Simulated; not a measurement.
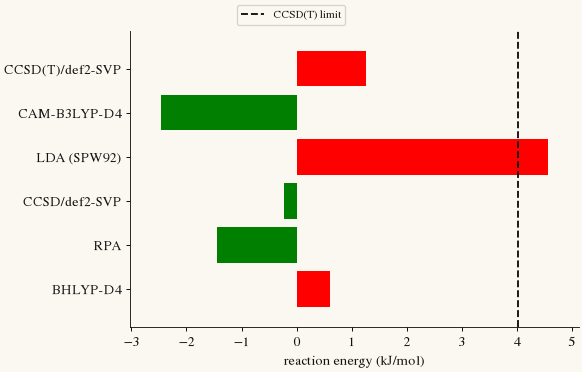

Electronic reaction energy of SiN₂H₆S (N[SiH](N)S) + NH₃ (N) → SiN₃H₇ (N[SiH](N)N) + H₂S (S) (SMILES in brackets) at several levels (functionals in def2-TZVPP unless a basis is named), isolated molecules at PBE0-D4 triple-zeta geometries, minima by their frequencies, no zero-point or thermal terms. The line is frozen-core CCSD(T) at the basis limit (MP2 extrapolated from triple and quadruple zeta, plus CCSD(T) less MP2 in a smaller set). RPA holds a correlation term that converges slowly with the basis, so part of the distance to the limit is basis error. The distance of CCSD(T)/def2-SVP and CCSD/def2-SVP to the limit includes basis error.

**Which level comes closest to the line (CCSD(T) limit), and which misses most?**

Closest LDA (SPW92) (4.6 kJ/mol), against 4.0 kJ/mol; farthest CAM-B3LYP-D4 (−2.5 kJ/mol).

**What range do the values span, the line included?**

From −2.5 kJ/mol (CAM-B3LYP-D4) to 4.6 kJ/mol (LDA (SPW92)).
